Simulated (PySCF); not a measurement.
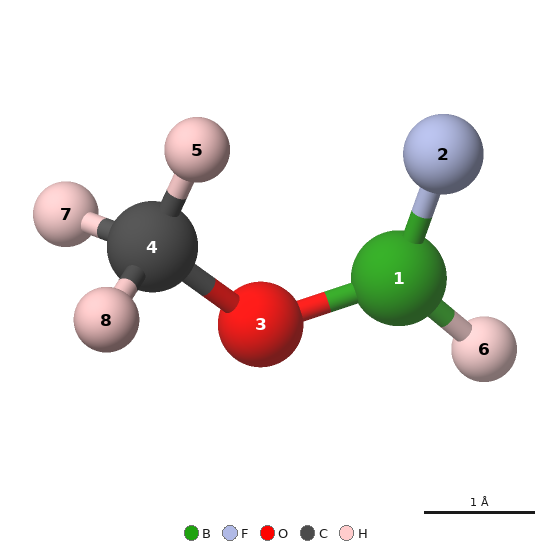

The view is orthographic, and the bar gives the scale. The computed structure is the end point of a PBE0-D4/def2-TZVP optimisation. No frequency run is at hand to confirm it as a minimum.

Reconstruct the coordinates (Å) as seen: x to the right, y up, z towards the viewer, origin at the mean of the atomic positions.

```xyz
8
CH4BFO
B    1.24  -0.22  -0.50
F    1.64   0.92   0.07
O   -0.03  -0.64  -0.38
C   -1.02   0.07   0.35
H   -0.61   0.96   0.83
H    2.02  -0.87  -1.13
H   -1.81   0.37  -0.34
H   -1.44  -0.60   1.10
```

Timing: a run of the PBE0-D4/def2-TZVP calculation behind this (8 atoms in its input) needed 4.9 min of wall time on 4 threads of Arm Neoverse V2. The host was shared with other jobs.
